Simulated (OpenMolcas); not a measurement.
# AlH$_{3}$: excited-state calculation (part 1 of 3)

System: AlH$_{3}$, SMILES [AlH3].
Method: MC-PDFT (trevPBE)/ANO-R1, sfX2C (OpenMolcas 26.06).

The geometry comes from this level: PBE0-D4/def2-TZVP.

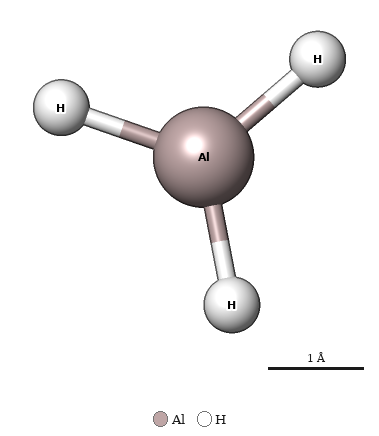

**Figure 1.** The structure as given in the input (ball-and-stick view, seen on its broad side). Sticks mark near contacts.

## Results in brief

| quantity | value |
| --- | --- |
| outcome | converged |
| total energy | −244.565905 hartree |
| basis functions | 33 |
| dipole moment | 0.03 debye |
| hardware | 1 thread of Intel Xeon (Granite Rapids), 64 GiB of memory available, shared host |
| wall time | 5.4 s |
| peak memory | 0.083 GiB |

## The input
```
&GATEWAY
  Coord
  4
  bohr
  Al     0.02588925    -0.02796795    -0.00963760
  H      1.19657458     1.26781726     2.42565245
  H     -2.53374479    -1.57225214     0.19861022
  H      1.41616076     0.21864131    -2.65298651
  Basis
  ANO-R1
  Group
  NoSym
  RICD

&SEWARD
  GridInput
  Grid=UltraFine
  End of Grid

&RASSCF
  FileOrb
  $CurrDir/step2.RasOrb
  Spin
  1
  Nactel
  6 0 0
  Inactive
  5
  Ras2
  7
  CIRoot
  5 5 1
  OrbListing
  Nothing

&MCPDFT
  KSDFT
  T:revPBE
```

Run as:
```bash
export MOLCAS_MEM=1860
pymolcas step10.input > step10.log
```

## Log
```
--- Start Module: gateway ---

                                              &GATEWAY

                       available to each process: 1.9 GB of memory, 1 thread

++    Symmetry information:
      ---------------------

                    Character Table for C1

                             E
                    a        1  x, y, xy, Rz, z, xz, Ry, yz, Rx, I
--

++    Basis set information:
      ----------------------

      Basis set label: AL.ANO-R...4S3P1D.

      Electronic valence basis set:
      ------------------
      Associated Effective Charge  13.000000 au
      Associated Actual Charge     13.000000 au
      Nuclear Model: Finite nucleus - Gaussian distribution
        Gaussian exponent, Xi/bohr**(-2):  4.43360E+08

      Shell  nPrim  nBasis  Cartesian Spherical Contaminant
         s      16       4        X
         p      11       3        X
         d       7       1                 X

      Basis set label: H.ANO-R...2S1P.

      Electronic valence basis set:
      ------------------
      Associated Effective Charge   1.000000 au
      Associated Actual Charge      1.000000 au
      Nuclear Model: Finite nucleus - Gaussian distribution
        Gaussian exponent, Xi/bohr**(-2):  2.12482E+09

      Shell  nPrim  nBasis  Cartesian Spherical Contaminant
         s       7       2        X
         p       4       1        X
--

++    Molecular structure info:
      -------------------------

                    ************************************************
                    **** Cartesian Coordinates / bohr, angstrom ****
                    ************************************************

     Center  Label                x              y              z                     x              y              z
        1      AL1              0.025889      -0.027968      -0.009638              0.013700      -0.014800      -0.005100
        2      H2               1.196575       1.267817       2.425652              0.633200       0.670900       1.283600
        3      H3              -2.533745      -1.572252       0.198610             -1.340800      -0.832000       0.105100
        4      H4               1.416161       0.218641      -2.652987              0.749400       0.115700      -1.403900

                    ***************************************
                    *    InterNuclear Distances / bohr    *
                    ***************************************

               1 AL1           2 H2            3 H3            4 H4
    1 AL1      0.000000
    2 H2       2.996698        0.000000
    3 H3       2.996649        5.190471        0.000000
    4 H4       2.996826        5.190526        5.190439        0.000000

                    *******************************************
                    *    InterNuclear Distances / angstrom    *
                    *******************************************

               1 AL1           2 H2            3 H3            4 H4
    1 AL1      0.000000
    2 H2       1.585784        0.000000
    3 H3       1.585759        2.746679        0.000000
    4 H4       1.585852        2.746708        2.746662        0.000000

                    **************************************
                    *    Valence Bond Angles / degree    *
                    **************************************
                          Atom centers                 Phi
                      2 H2       1 AL1      3 H3       120.00
                      2 H2       1 AL1      4 H4       120.00
                      3 H3       1 AL1      4 H4       120.00
--

            Nuclear Potential Energy             13.59219081 au

--- Stop Module: gateway /rc=_RC_ALL_IS_WELL_ ---

--- Start Module: seward ---

                                              &SEWARD

                       available to each process: 1.9 GB of memory, 1 thread

               SEWARD will generate:
                  Multipole Moment integrals up to order  2
                  Kinetic Energy integrals
                  Nuclear Attraction integrals (finite nuclei - Gaussian type)
                  One-Electron Hamiltonian integrals
                  Velocity integrals
                  Relativistic X2C integrals
                  Orbital angular momentum around (  0.0259  -0.0280  -0.0096 )
                  Velocity quadrupole around (  0.0259  -0.0280  -0.0096 )
                  Atomic mean-field integrals
                  RI decomposed two-electron repulsion integrals stored Cholesky style
                   - acCD auxiliary basis
                   - CD Threshold:   1.00E-04

                   Integrals are discarded if absolute value <: 1.00E-14
                   Integral cutoff threshold is set to       <: 1.00E-16

            Nuclear Potential Energy             13.59219081 au

      Basis set specifications :
      Symmetry species         a
      Basis functions           33

--- Stop Module: seward /rc=_RC_ALL_IS_WELL_ ---

--- Start Module: rasscf ---

                                              &RASSCF

                       available to each process: 1.9 GB of memory, 1 thread

      Header of the ONEINT file:
      --------------------------

      OrdInt status: non-squared

      Cartesian coordinates in angstrom:
      -----------------------------------------------------
      No.  Label        X            Y            Z
      -----------------------------------------------------
       1   AL1        0.01370000  -0.01480000  -0.00510000
       2   H2         0.63320000   0.67090000   1.28360000
       3   H3        -1.34080000  -0.83200000   0.10510000
       4   H4         0.74940000   0.11570000  -1.40390000
      -----------------------------------------------------
      Nuclear repulsion energy =   13.59219081

++    Wave function specifications:
      -----------------------------

      Number of closed shell electrons          10
      Number of electrons in active shells       6
      Max number of holes in RAS1 space          0
      Max nr of electrons in RAS3 space          0
      Number of inactive orbitals                5
      Number of active orbitals                  7
      Number of secondary orbitals              21
      Spin quantum number                      0.0
      State symmetry                             1
--

++    Orbital specifications:
      -----------------------

      Symmetry species                           1
                                                 a
      Frozen orbitals                            0
      Inactive orbitals                          5
      Active orbitals                            7
      RAS1 orbitals                              0
      RAS2 orbitals                              7
      RAS3 orbitals                              0
      Secondary orbitals                        21
      Deleted orbitals                           0
      Number of basis functions                 33
--

++    CI expansion specifications:
      ----------------------------

      Number of CSFs                           490
      Number of spin combinations              630
      Number of determinants                  1225
      Number of root(s) required                 5
      Root chosen for geometry opt.              5
      CI roots used                              1     2     3     4     5
      weights                                0.200 0.200 0.200 0.200 0.200
      highest root included in the CI            5
      max. size of the explicit Hamiltonian    200
--

++    Optimization specifications:
      ----------------------------

      RASSCF algorithm: LK RI/DF
      Maximum number of macro iterations       200
      Maximum number of SX iterations          100
      Threshold for RASSCF energy            1.000E-08
      Threshold for max MO rotation          1.000E-01
      Threshold for max BLB element          1.000E-04
      Level shift parameter                  5.000E-01
      Make Quasi-Newton update
--

      The MO-coefficients are taken from the file:
      step2.RasOrb
      Title: RASSCF average (pseudo-natural) orbitals

      Total molecular charge    0.00

      ************************************************************************************************************************
      *                                            Wave function control section                                             *
      ************************************************************************************************************************

                                         RASSCF iterations: Energy and convergence statistics
                                         ----------------------------------------------------

          iter iter root      energy       change     param      element    value   shift minimum  type update hh:mm:ss
 Nr of preliminary CI iterations:   4
        1   1    4    0  -243.85408869    0.00E+00   3.57E-04    7  16 1 -4.75E-05   0.33   0.00    SX    NO    0:00:00
        2   1    4    0  -243.85408872   -2.68E-08*  1.61E-04    7  16 1 -1.87E-05   0.33   0.00    SX    NO    0:00:00
        3   1    4    0  -243.85408872   -4.77E-09  -7.79E-05   12  16 1  8.68E-06   0.33   0.00    SX    NO    0:00:00
        4   6    4    0  -243.85409019   -1.46E-06* -1.99E-04    7  16 1  4.20E-05   0.33   0.00    SX    NO    0:00:00
        5   1    4    0  -243.85409020   -1.01E-08*  1.45E-04    7  16 1  1.68E-05   0.33   1.50    QN   YES    0:00:00
        6   3    4    0  -243.85409020   -4.48E-09   3.71E-04    3  33 1  8.59E-06   0.33   1.17    QN   YES    0:00:00
      Convergence after  6 iterations
        7   3    4    0  -243.85409020    2.65E-10   3.71E-04    7  16 1 -2.12E-05   0.33   1.17    QN   YES    0:00:00

      ************************************************************************************************************************
                                                      Wave function printout:
                       occupation of active orbitals, and spin coupling of open shells (u,d: Spin up or down)
      ************************************************************************************************************************

      Note: transformation to natural orbitals
      has been made, which may change the order of the CSFs.

      printout of CI-coefficients larger than  0.05 for root  1
      energy=    -244.078991
      conf/sym  1111111     Coeff  Weight
             1  2220000   0.97554 0.95168
             4  22u00d0  -0.07289 0.00531
            16  2200200  -0.07756 0.00602
            19  2200020  -0.05947 0.00354
            28  2ud0ud0  -0.06839 0.00468
            38  u2d0ud0  -0.07246 0.00525
            53  2020002  -0.09037 0.00817

      printout of CI-coefficients larger than  0.05 for root  2
      energy=    -243.896428
      conf/sym  1111111     Coeff  Weight
             2  22ud000  -0.95157 0.90548
            17  220u0d0  -0.11001 0.01210
            25  2udud00  -0.10748 0.01155
            35  u2dud00  -0.14998 0.02249
            57  ud2u0d0  -0.06720 0.00452
            74  2uudd00   0.05349 0.00286
            80  u2udd00   0.08922 0.00796
           149  20ud002   0.08944 0.00800
           153  udud200   0.05782 0.00334
           173  02ud200   0.05847 0.00342

      printout of CI-coefficients larger than  0.05 for root  3
      energy=    -243.895749
      conf/sym  1111111     Coeff  Weight
             6  2u2d000  -0.93688 0.87775
            10  u22d000  -0.10671 0.01139
            15  220ud00  -0.09529 0.00908
            37  u2du0d0  -0.06828 0.00466
            50  202u00d  -0.17878 0.03196
            55  ud2ud00  -0.06163 0.00380
            60  ud2u00d   0.09981 0.00996
            75  2uud0d0  -0.10725 0.01150
            89  uu2d00d  -0.07914 0.00626
            93  2u0d200  -0.07104 0.00505
            98  2u0d020  -0.05789 0.00335
           195  uuddud0   0.05609 0.00315

      printout of CI-coefficients larger than  0.05 for root  4
      energy=    -243.705307
      conf/sym  1111111     Coeff  Weight
             6  2u2d000  -0.09340 0.00872
            10  u22d000   0.92754 0.86032
            15  220ud00   0.17522 0.03070
            27  2udu0d0   0.16085 0.02587
            50  202u00d  -0.19268 0.03713
           113  u20d200   0.06684 0.00447
           118  u20d020   0.05270 0.00278
           175  02udud0   0.05614 0.00315
           195  uuddud0   0.05292 0.00280
           229  u02d002   0.07292 0.00532

      printout of CI-coefficients larger than  0.05 for root  5
      energy=    -243.693975
      conf/sym  1111111     Coeff  Weight
             3  22u0d00   0.09111 0.00830
             5  22u000d   0.84892 0.72067
             8  2u200d0  -0.05797 0.00336
            22  22000ud   0.09702 0.00941
            24  2ud2000   0.32922 0.10838
            31  2ud0u0d   0.13994 0.01958
            33  2ud0002  -0.20340 0.04137
            34  u2d2000  -0.15903 0.02529
            41  u2d0u0d   0.09476 0.00898
            62  ud200ud   0.07765 0.00603
            84  u2u0d0d   0.08202 0.00673
           140  20u200d   0.08034 0.00645
           163  udu020d   0.05336 0.00285

      Natural orbitals and occupation numbers for root  1
      sym 1:   1.980993   1.968901   1.965278   0.004905   0.036833   0.024141   0.018950

      Natural orbitals and occupation numbers for root  2
      sym 1:   1.916461   1.973007   1.005214   1.000000   0.070104   0.011724   0.023489
```
